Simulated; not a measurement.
**Frequency calculation of CClF₂NSi**

CClF₂NSi, SMILES N#C[Si](F)(F)Cl, computed with PBE/def2-SVP, RKS.

The geometry was optimised with PBE/def2-SVP.

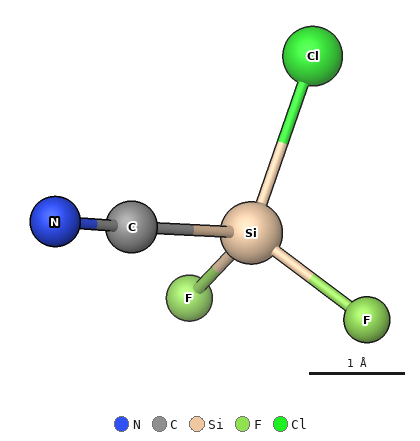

The structure (ball-and-stick view, seen at a tilt). Bond lengths as drawn: Cl–Si 2.03 Å, C–N 1.17 Å, C–Si 1.84 Å and F–Si 1.61 Å.

The input:
```yaml
crystal:
  periodic: [false, false, false]
  atoms:
    - {symbol: "N", position_ang: [1.952453, -1.105062, 1.096117]}
    - {symbol: C, position_ang: [1.039931, -0.612542, 0.548766]}
    - {symbol: Si, position_ang: [-0.394071, 0.177375, -0.288743]}
    - {symbol: F, position_ang: [-1.522656, -0.946182, -0.536764]}
    - {symbol: F, position_ang: [0.094959, 0.737124, -1.718823]}
    - {symbol: Cl, position_ang: [-1.128718, 1.685288, 0.853248]}
basis:
  gaussian:
    orbitals: def2-SVP
hamiltonian:
  xc: {name: PBE}
phonons:
  temperatures: {t_min: 298.15, t_max: 298.15, t_step: 1}
```

Machine: 1 thread of Arm Neoverse V2, 24 GiB of memory available, shared host.

Run as:
```bash
dft run input.yaml --threads 1 --pin off --max-ram 3480MiB --events-out events.jsonl --progress --plain --runs-dir runs
```

Output:
```
Functional definition: PBE
  name "PBE"
  parameter kappa = 0.804
  parameter beta = 0.06672455060314922
  exchange = pbe_x(kappa = kappa, mu = beta*pi^2/3)
  correlation = pbe_c(beta = beta)
1017 factors; their error is unknown
mean field evaluation 1: about -28329.2999 eV, gradient 5.5e1 eV
mean field evaluation 2: about -28303.8205 eV, gradient 1.2e2 eV
mean field evaluation 4: about -28335.2072 eV, gradient 7.9e0 eV
mean field evaluation 8: about -28335.3232 eV, gradient 1.8e-1 eV
mean field evaluation 16: about -28335.2492 eV, gradient 2.6e-4 eV
mean field -28335.24920352 eV, -1041.3012019078 hartree, gradient 6.5e-5 eV, S^2 0.000000; 0 other end points of the search recorded, 0 dependent functions left out
the calculation of the forces begins
reference -28335.24922809 eV, -1041.3012028106 hartree; 31, 31 occupied and 61, 61 virtual orbitals, 1017 factors
these checks for a lower state are left out or cut short: stability, starts, cluster_reference, orbital_swaps, neighbouring_geometries, increment
1017 factors; their error is unknown
mean field -28335.24898658 eV, -1041.3011939352 hartree, gradient 1.6e-6 eV, S^2 0.000000; 0 other end points of the search recorded, 0 dependent functions left out
[... from here on the field's lines of each further geometry are left out, up to the last ...]
the calculation of the forces begins
reference -28335.24920518 eV, -1041.3012019687 hartree; 31, 31 occupied and 61, 61 virtual orbitals, 1017 factors
these checks for a lower state are left out or cut short: stability, starts, cluster_reference, orbital_swaps, neighbouring_geometries, increment
1017 factors; their error is unknown
mean field -28335.24917820 eV, -1041.3012009772 hartree, gradient 1.3e-6 eV, S^2 0.000000; 0 other end points of the search recorded, 0 dependent functions left out
the calculation of the forces begins
reference -28335.24920277 eV, -1041.3012018799 hartree; 31, 31 occupied and 61, 61 virtual orbitals, 1017 factors
Total energy: -28335.24922809 eV, -1041.3012028106 hartree
Atom 0 at     1.952453    -1.105062     1.096117 Å, force    -0.000038    -0.000062    -0.000112 eV/Å
Atom 1 at     1.039931    -0.612542     0.548766 Å, force     0.000124     0.000218     0.000438 eV/Å
Atom 2 at    -0.394071     0.177375    -0.288743 Å, force    -0.000324     0.000002    -0.000429 eV/Å
Atom 3 at    -1.522656    -0.946182    -0.536764 Å, force     0.000029    -0.000196    -0.000170 eV/Å
Atom 4 at     0.094959     0.737124    -1.718823 Å, force     0.000067    -0.000157    -0.000201 eV/Å
Atom 5 at    -1.128718     1.685288     0.853248 Å, force     0.000142     0.000194     0.000474 eV/Å
Dipole moment:    -0.277960     0.231018    -0.051390 e Å
Vibrations: 109.28 131.11 214.71 255.01 298.46 370.25 376.95 525.54 677.32 891.13 973.94 2257.27 cm⁻¹, zero-point energy 0.438964 eV
```

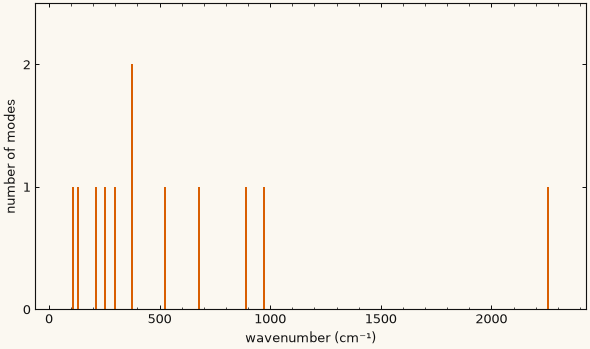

Harmonic vibrational wavenumbers from the force constants; neighbouring modes closer than 10 cm⁻¹ are counted in one stick. 12 modes from 109 to 2257 cm⁻¹, none imaginary.

Results in brief:

| quantity | value |
| --- | --- |
| outcome | converged |
| total energy | −1041.301203 hartree |
| basis functions | 92 |
| largest force | 0.001 eV/Å |
| zero-point energy | 0.016132 hartree |
| dipole moment | 1.75 D |
| wavenumbers, lowest and highest | 109 and 2257 cm⁻¹ |
| wall time | 50 s |
| peak memory | 0.12 GiB |
